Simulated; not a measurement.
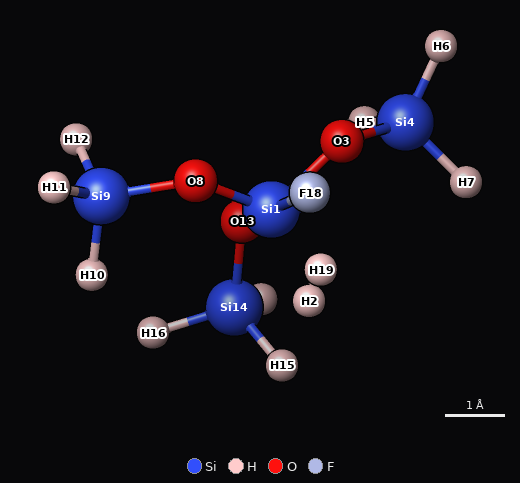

*The input geometry (ball-and-stick view, seen at a tilt; atoms are numbered from 1 in the order of the input).*

Bond lengths as drawn: F–Si 1.89 Å, H–Si 1.46 Å and O–Si 1.68 Å.

# Geometry relaxation, with input and output: Si₄H₁₁O₃F (part 1 of 2)

The run: geometry relaxation of Si₄H₁₁O₃F. Method and program: RHF/6-31G*.

The input holds or restrains some coordinates. It belongs to a series of runs on one base structure; here: pulled along the bonds that form and break, towards end B. Figures and captions count atoms from 1; the log counts them from 0 in places.

## What the program printed
```
The last accepted step is kept in [file] (removed where the run ends without a failure and the disk answers)
Engine: dft, aarch64-unknown-linux-gnu
Functional definition: HF
  exchange = exact_x
  correlation = 0
1624 factors; integrals over basis functions are off by at most 6.7e-4 eV
mean field evaluation 1: about -40431.8288 eV, gradient 6.4e1 eV
mean field evaluation 2: about -40432.0063 eV, gradient 6.4e1 eV
mean field evaluation 4: about -40440.3351 eV, gradient 4.3e0 eV
mean field evaluation 8: about -40440.4125 eV, gradient 8.4e-2 eV
mean field -40440.41259121 eV, -1486.1577512309 hartree, gradient 2.4e-5 eV, S^2 0.000000; 0 other end points of the search recorded, 0 dependent functions left out
the calculation of the forces begins
reference -40440.41259121 eV, -1486.1577512309 hartree; 50, 50 occupied and 108, 108 virtual orbitals, 1624 factors
relax step   1: F+E_penalty+E_count = -40440.41259121 eV  Δ(F+E_penalty+E_count) = +0.000e0 eV  max|allowed force component| = 5.894e0 eV/Å  E_restraint = 22.17520480 eV  max|allowed force component, restraints' pulls added| = 2.518e1 eV/Å  Δτ_max = 0.0000 Å  (35 SCF iters, accepted)
  distance Si 0 - F 17 = 1.8900 Å
  distance H 18 - H 1 = 0.9806 Å
  distance Si 0 - H 1 = 1.8100 Å
  distance H 18 - F 17 = 1.3696 Å
these checks for a lower state are left out or cut short: starts, cluster_reference, orbital_swaps, neighbouring_geometries, increment
1624 factors; integrals over basis functions are off by at most 6.7e-4 eV
mean field evaluation 16: about -40441.2872 eV, gradient 5.7e-1 eV
mean field -40441.28806305 eV, -1486.1899242275 hartree, gradient 1.8e-5 eV, S^2 0.000000; 0 other end points of the search recorded, 0 dependent functions left out
[... from here on the field's lines of each further geometry are left out, up to the last ...]
relax step   2: F+E_penalty+E_count = -40441.28806305 eV  Δ(F+E_penalty+E_count) = -8.755e-1 eV  max|allowed force component| = 5.206e0 eV/Å  E_restraint = 9.25574048 eV  max|allowed force component, restraints' pulls added| = 1.446e1 eV/Å  Δτ_max = 0.1949 Å  (38 SCF iters, accepted)
relax step   3: F+E_penalty+E_count = -40442.36970244 eV  Δ(F+E_penalty+E_count) = -1.082e0 eV  max|allowed force component| = 3.339e0 eV/Å  E_restraint = 2.08885771 eV  max|allowed force component, restraints' pulls added| = 8.338e0 eV/Å  Δτ_max = 0.1948 Å  (32 SCF iters, accepted)
relax step   4: F+E_penalty+E_count = -40444.04695767 eV  Δ(F+E_penalty+E_count) = -1.677e0 eV  max|allowed force component| = 2.226e0 eV/Å  E_restraint = 0.05606616 eV  max|allowed force component, restraints' pulls added| = 2.201e0 eV/Å  Δτ_max = 0.1944 Å  (30 SCF iters, accepted)
relax step   5: F+E_penalty+E_count = -40445.40953559 eV  Δ(F+E_penalty+E_count) = -1.363e0 eV  max|allowed force component| = 1.369e0 eV/Å  E_restraint = 0.07062052 eV  max|allowed force component, restraints' pulls added| = 1.369e0 eV/Å  Δτ_max = 0.1948 Å  (30 SCF iters, accepted)
relax step   6: F+E_penalty+E_count = -40446.11450045 eV  Δ(F+E_penalty+E_count) = -7.050e-1 eV  max|allowed force component| = 1.086e0 eV/Å  E_restraint = 0.06700016 eV  max|allowed force component, restraints' pulls added| = 1.086e0 eV/Å  Δτ_max = 0.2000 Å  (30 SCF iters, accepted)
relax step   7: F+E_penalty+E_count = -40446.67092500 eV  Δ(F+E_penalty+E_count) = -5.564e-1 eV  max|allowed force component| = 7.323e-1 eV/Å  E_restraint = 0.09631112 eV  max|allowed force component, restraints' pulls added| = 2.324e0 eV/Å  Δτ_max = 0.1945 Å  (30 SCF iters, accepted)
relax step   8: F+E_penalty+E_count = -40446.93704050 eV  Δ(F+E_penalty+E_count) = -2.661e-1 eV  max|allowed force component| = 5.357e-1 eV/Å  E_restraint = 0.06878933 eV  max|allowed force component, restraints' pulls added| = 1.256e0 eV/Å  Δτ_max = 0.1946 Å  (30 SCF iters, accepted)
relax step   9: F+E_penalty+E_count = -40447.02418298 eV  Δ(F+E_penalty+E_count) = -8.714e-2 eV  max|allowed force component| = 1.028e0 eV/Å  E_restraint = 0.04031693 eV  max|allowed force component, restraints' pulls added| = 1.830e-1 eV/Å  Δτ_max = 0.2000 Å  (29 SCF iters, accepted)
relax step  10: F+E_penalty+E_count = -40447.04861171 eV  Δ(F+E_penalty+E_count) = -2.443e-2 eV  max|allowed force component| = 1.060e0 eV/Å  E_restraint = 0.03567985 eV  max|allowed force component, restraints' pulls added| = 9.534e-2 eV/Å  Δτ_max = 0.2000 Å  (30 SCF iters, accepted)
relax step  11: F+E_penalty+E_count = -40447.06920433 eV  Δ(F+E_penalty+E_count) = -2.059e-2 eV  max|allowed force component| = 8.049e-1 eV/Å  E_restraint = 0.05386884 eV  max|allowed force component, restraints' pulls added| = 6.113e-1 eV/Å  Δτ_max = 0.1841 Å  (30 SCF iters, accepted)
relax step  12: F+E_penalty+E_count = -40447.07378684 eV  Δ(F+E_penalty+E_count) = -4.583e-3 eV  max|allowed force component| = 6.408e-1 eV/Å  E_restraint = 0.06492308 eV  max|allowed force component, restraints' pulls added| = 9.696e-1 eV/Å  Δτ_max = 0.1222 Å  (30 SCF iters, rejected (line search))
relax step  13: F+E_penalty+E_count = -40447.06753032 eV  Δ(F+E_penalty+E_count) = +1.674e-3 eV  max|allowed force component| = 9.540e-1 eV/Å  E_restraint = 0.03776546 eV  max|allowed force component, restraints' pulls added| = 2.478e-1 eV/Å  Δτ_max = 0.0590 Å  (31 SCF iters, accepted)
relax step  14: F+E_penalty+E_count = -40447.07457225 eV  Δ(F+E_penalty+E_count) = -7.042e-3 eV  max|allowed force component| = 9.824e-1 eV/Å  E_restraint = 0.03735402 eV  max|allowed force component, restraints' pulls added| = 1.360e-1 eV/Å  Δτ_max = 0.1000 Å  (31 SCF iters, accepted)
relax step  15: F+E_penalty+E_count = -40447.09473346 eV  Δ(F+E_penalty+E_count) = -2.016e-2 eV  max|allowed force component| = 7.878e-1 eV/Å  E_restraint = 0.05339400 eV  max|allowed force component, restraints' pulls added| = 5.602e-1 eV/Å  Δτ_max = 0.1458 Å  (31 SCF iters, accepted)
relax step  16: F+E_penalty+E_count = -40447.10488781 eV  Δ(F+E_penalty+E_count) = -1.015e-2 eV  max|allowed force component| = 1.010e0 eV/Å  E_restraint = 0.04090678 eV  max|allowed force component, restraints' pulls added| = 2.100e-1 eV/Å  Δτ_max = 0.1999 Å  (30 SCF iters, accepted)
relax step  17: F+E_penalty+E_count = -40447.14004737 eV  Δ(F+E_penalty+E_count) = -3.516e-2 eV  max|allowed force component| = 1.033e0 eV/Å  E_restraint = 0.06546400 eV  max|allowed force component, restraints' pulls added| = 5.865e-1 eV/Å  Δτ_max = 0.1926 Å  (31 SCF iters, accepted)
relax step  18: F+E_penalty+E_count = -40447.15514935 eV  Δ(F+E_penalty+E_count) = -1.510e-2 eV  max|allowed force component| = 1.065e0 eV/Å  E_restraint = 0.04387958 eV  max|allowed force component, restraints' pulls added| = 2.726e-1 eV/Å  Δτ_max = 0.2000 Å  (30 SCF iters, accepted)
relax step  19: F+E_penalty+E_count = -40447.19431731 eV  Δ(F+E_penalty+E_count) = -3.917e-2 eV  max|allowed force component| = 1.217e0 eV/Å  E_restraint = 0.07492989 eV  max|allowed force component, restraints' pulls added| = 7.781e-1 eV/Å  Δτ_max = 0.1943 Å  (30 SCF iters, accepted)
relax step  20: F+E_penalty+E_count = -40447.20268268 eV  Δ(F+E_penalty+E_count) = -8.365e-3 eV  max|allowed force component| = 1.410e0 eV/Å  E_restraint = 0.02628870 eV  max|allowed force component, restraints' pulls added| = 2.688e-1 eV/Å  Δτ_max = 0.2000 Å  (30 SCF iters, accepted)
relax step  21: F+E_penalty+E_count = -40447.22105439 eV  Δ(F+E_penalty+E_count) = -1.837e-2 eV  max|allowed force component| = 1.247e0 eV/Å  E_restraint = 0.02928061 eV  max|allowed force component, restraints' pulls added| = 2.628e-1 eV/Å  Δτ_max = 0.1421 Å  (30 SCF iters, accepted)
relax step  22: F+E_penalty+E_count = -40447.22475217 eV  Δ(F+E_penalty+E_count) = -3.698e-3 eV  max|allowed force component| = 1.281e0 eV/Å  E_restraint = 0.02895480 eV  max|allowed force component, restraints' pulls added| = 2.408e-2 eV/Å  Δτ_max = 0.0776 Å  (30 SCF iters, accepted)
relax step  23: F+E_penalty+E_count = -40447.22506459 eV  Δ(F+E_penalty+E_count) = -3.124e-4 eV  max|allowed force component| = 5.029e-1 eV/Å  E_restraint = 0.07314955 eV  max|allowed force component, restraints' pulls added| = 2.037e0 eV/Å  Δτ_max = 0.1711 Å  (30 SCF iters, rejected (line search))
the calculation of the forces begins
reference -40447.22504117 eV, -1486.4081041493 hartree; 50, 50 occupied and 108, 108 virtual orbitals, 1624 factors
relax step  24: F+E_penalty+E_count = -40447.22504117 eV  Δ(F+E_penalty+E_count) = -2.890e-4 eV  max|allowed force component| = 1.117e0 eV/Å  E_restraint = 0.02925344 eV  max|allowed force component, restraints' pulls added| = 3.115e-1 eV/Å  Δτ_max = 0.0852 Å  (30 SCF iters, rejected (line search))
  distance Si 0 - F 17 = 1.5864 Å
  distance H 18 - H 1 = 0.7021 Å
  distance Si 0 - H 1 = 2.6702 Å
  distance H 18 - F 17 = 2.1279 Å
relax step  25: F+E_penalty+E_count = -40447.22475217 eV  Δ(F+E_penalty+E_count) = +0.000e0 eV  max|allowed force component| = 1.281e0 eV/Å  E_restraint = 0.02895480 eV  max|allowed force component, restraints' pulls added| = 2.408e-2 eV/Å  Δτ_max = 0.0000 Å  (30 SCF iters, accepted)
```

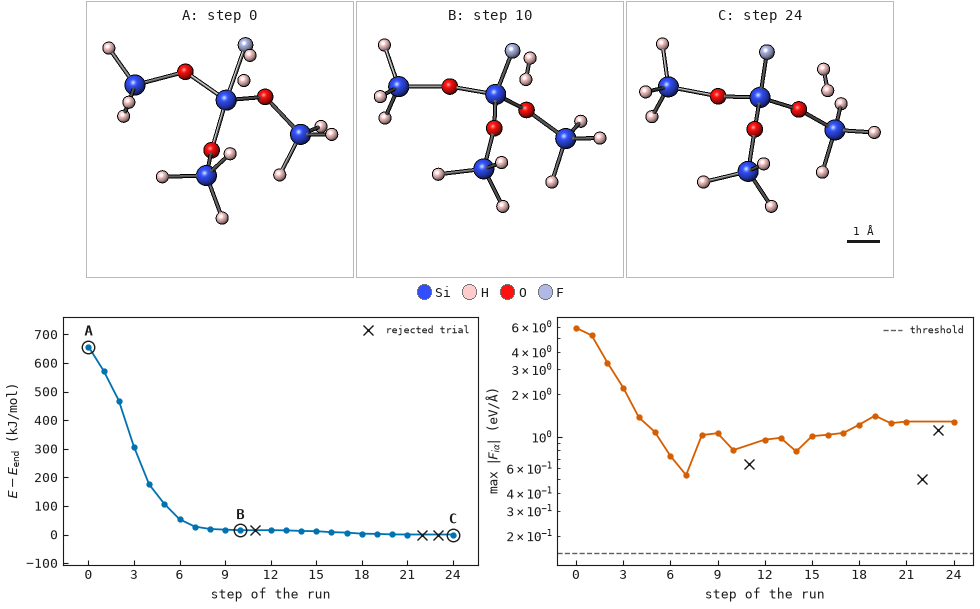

*Frames of the restrained relaxation (ball-and-stick view, seen at a tilt) above the curves, on which the letters mark them (the first geometry is step 0 here and step 1 in the log).*

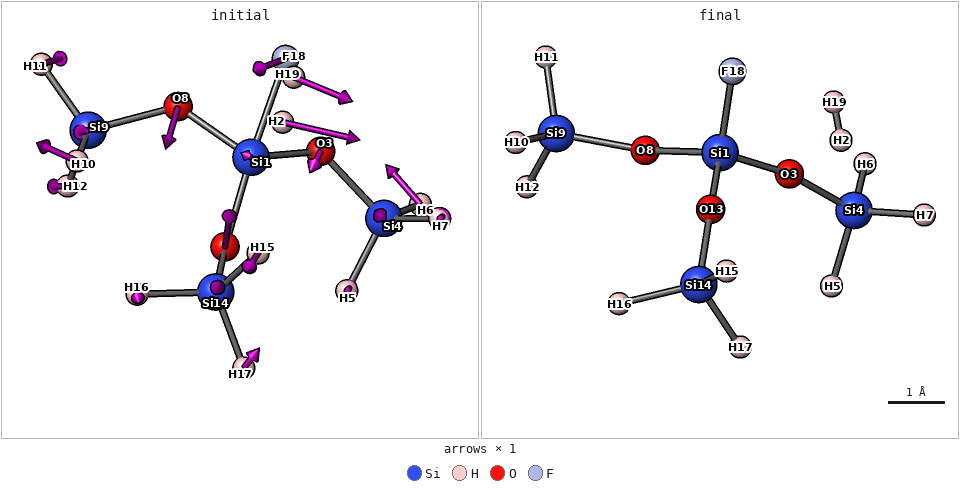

*Before (left) and after (right) the restrained relaxation, at one scale (ball-and-stick view, seen at a tilt). The pink arrows give the displacements, at true length.*

After 24 geometry steps the energy has fallen by 657.3 kJ/mol. Largest force component: 5.9 eV/Å at the start, 1.3 eV/Å at the end. The line search rejected the trial steps at points 11, 22, 23 (counted from 0) and went back. The largest move after the best rigid fit is that of H2, 1.44 Å. By element the largest moves are H 1.44 Å, O 1.36 Å, F 1.14 Å, Si 0.69 Å. Among the contacts that change: Si1–F18 1.890 → 1.585 Å, H2–H19 0.981 → 0.699 Å, Si1–O13 1.679 → 1.601 Å, Si1–O8 1.679 → 1.608 Å. New bonds form: H2–H19 (0.98 → 0.70 Å). Among the angles that change: O13–Si1–F18 176.5° → 108.4°, Si1–O3–Si4 125.0° → 169.9°, O3–Si1–F18 67.1° → 109.1°. (Atoms are counted from 1 in the order of the input.)

```
  distance Si 0 - F 17 = 1.5851 Å
  distance H 18 - H 1 = 0.6989 Å
  distance Si 0 - H 1 = 2.6749 Å
  distance H 18 - F 17 = 2.1331 Å
1624 factors; integrals over basis functions are off by at most 9.1e-4 eV
mean field -40447.22475217 eV, -1486.4080935286 hartree, gradient 1.4e-5 eV, S^2 0.000000; 1 other end points of the search recorded, 0 dependent functions left out
the calculation of the forces begins
reference -40447.22475217 eV, -1486.4080935286 hartree; 50, 50 occupied and 108, 108 virtual orbitals, 1624 factors
Total energy: -40447.22475217 eV, -1486.4080935286 hartree
Atom 0 at    -0.200631     0.117182     0.051527 Å, force    -0.196661     0.246378    -0.268567 eV/Å
Atom 1 at     1.174146    -0.680680     2.202982 Å, force     0.227391    -1.281224     0.027657 eV/Å
Atom 2 at     1.203897    -0.407216    -0.494586 Å, force     0.000425    -0.001545     0.003688 eV/Å
Atom 3 at     2.487450    -1.155048    -1.172012 Å, force    -0.004764     0.003579     0.002180 eV/Å
Atom 4 at     2.019933    -2.195866    -2.103298 Å, force     0.001195    -0.000503    -0.007627 eV/Å
Atom 5 at     3.300978    -0.172345    -1.903753 Å, force    -0.001453     0.006988    -0.003099 eV/Å
Atom 6 at     3.301416    -1.780606    -0.117254 Å, force     0.000776     0.002094    -0.000037 eV/Å
Atom 7 at    -1.046558     0.756526    -1.156798 Å, force    -0.011085    -0.003474     0.001353 eV/Å
Atom 8 at    -2.330920     1.567415    -1.768467 Å, force     0.000345     0.005662    -0.007621 eV/Å
Atom 9 at    -3.519291     1.355390    -0.922233 Å, force     0.005966     0.001679     0.000776 eV/Å
Atom 10 at    -2.033865     3.007331    -1.834077 Å, force     0.004820    -0.001846    -0.000121 eV/Å
Atom 11 at    -2.604525     1.060890    -3.122683 Å, force     0.003148     0.000295    -0.001213 eV/Å
Atom 12 at    -1.038505    -1.047011     0.761969 Å, force     0.001243     0.001853     0.007093 eV/Å
Atom 13 at    -1.849366    -2.432504     1.061740 Å, force    -0.008474    -0.013643     0.004555 eV/Å
Atom 14 at    -1.894533    -2.662856     2.513179 Å, force    -0.001390     0.001397     0.000992 eV/Å
Atom 15 at    -3.220356    -2.327646     0.534867 Å, force    -0.000924    -0.000936     0.001519 eV/Å
Atom 16 at    -1.166178    -3.561904     0.405981 Å, force    -0.001395     0.001719     0.005188 eV/Å
Atom 17 at     0.052777     1.268220     1.111497 Å, force    -0.230047     0.120001    -0.339739 eV/Å
Atom 18 at     1.185731    -0.007771     2.391421 Å, force     0.210884     0.911523     0.573024 eV/Å
Dipole moment:    -0.100699    -0.273686    -0.203007 e Å
```

## Trajectory as extended XYZ (Å, eV, eV/Å), 11 of the 25 frames kept, from step=1 to step=25
```
19
Properties=species:S:1:pos:R:3:forces:R:3 step=1 energy=-40440.41259
Si    0.0000    0.0000    0.0000    3.2007   4.8665  -2.5169
H     0.0000    0.0000    1.8100   -0.0253  -0.0642  -1.0191
O     1.5842    0.0000   -0.5594   -0.4612  -5.7739  -1.6614
Si    2.4906   -1.3762   -0.8866   -0.4483   1.1336  -0.3030
H     1.6598   -2.3521   -1.5857   -0.0122  -0.3600  -0.1241
H     3.6318   -1.0202   -1.7249    0.1913   0.0825  -0.0842
H     2.9691   -1.9538    0.3660    0.0960  -0.1971   0.3226
O    -0.7913    1.3709   -0.5594   -3.1105  -2.7988  -0.3658
Si   -2.4002    1.4263   -1.0396    1.1336   0.2802  -0.1349
H    -3.2124    0.6421   -0.1138   -0.2412  -0.1611   0.2265
H    -2.8620    2.8114   -1.0378   -0.0327   0.2042   0.0574
H    -2.5267    0.8736   -2.3850   -0.1641  -0.1255  -0.2467
O    -0.7913   -1.3709   -0.5594    0.5051   1.3291   2.5216
Si   -1.6730   -2.4329    0.3983   -0.0776  -0.2160  -0.6769
H    -1.2634   -2.2870    1.7920    0.1073   0.0716   0.2461
H    -3.0964   -2.1323    0.2761   -0.1689   0.0719   0.0017
H    -1.4264   -3.8036   -0.0398    0.1129  -0.1220  -0.0970
F     0.9912    1.4948    0.5960   -0.8722   1.3403   5.8943
H     0.5380    0.8114    1.6930    0.2671   0.4386  -2.0402
19
Properties=species:S:1:pos:R:3:forces:R:3 step=3 energy=-40442.36970
Si    0.1120    0.1704   -0.2666    1.7607   3.0177   0.2507
H     0.0323    0.0477    2.1380   -1.4794  -2.2558   0.9886
O     1.6242   -0.0783   -0.6454    0.5309  -3.3392  -2.1968
Si    2.5079   -1.4017   -0.9015    0.6847  -0.7166  -0.4923
H     1.6605   -2.3671   -1.5911    0.0702  -0.4902  -0.1828
H     3.6412   -1.0209   -1.7299    0.3368  -0.0524  -0.1665
H     2.9707   -1.9587    0.3726    0.0546  -0.1201   0.1674
O    -0.8572    1.3749   -0.6145   -2.6424  -0.9519  -1.5125
Si   -2.4212    1.4293   -1.0523   -0.6499   0.2145  -0.3712
H    -3.2184    0.6388   -0.1099   -0.1955  -0.0555   0.0866
H    -2.8649    2.8178   -1.0372   -0.1112   0.2133   0.0024
H    -2.5343    0.8693   -2.3944   -0.2680  -0.1123  -0.3138
O    -0.7580   -1.3066   -0.5041    1.0725   2.1595   1.9840
Si   -1.6663   -2.4228    0.3931    0.4556   0.6124  -0.3792
H    -1.2615   -2.2853    1.7963    0.0153  -0.0157   0.1414
H    -3.0975   -2.1295    0.2747   -0.0264   0.0648  -0.0884
H    -1.4215   -3.8018   -0.0441    0.1575   0.0868  -0.1858
F     0.9783    1.5364    0.4090   -1.0100  -0.1391   2.6535
H     0.3954    0.5897    1.9472    1.2441   1.8797  -0.3852
```

Timing: the run behind this (19 atoms in its input) took 74 s of wall time on 4 threads of Arm Neoverse V1, with a peak memory of 0.53 GiB. Launch command: `dft run input.yaml --threads 4 --pin off --max-ram 5120MiB --backend cpu --events-out ev --progress --plain --runs-dir out`. The host was shared, so the time is rough. The program was a development build.
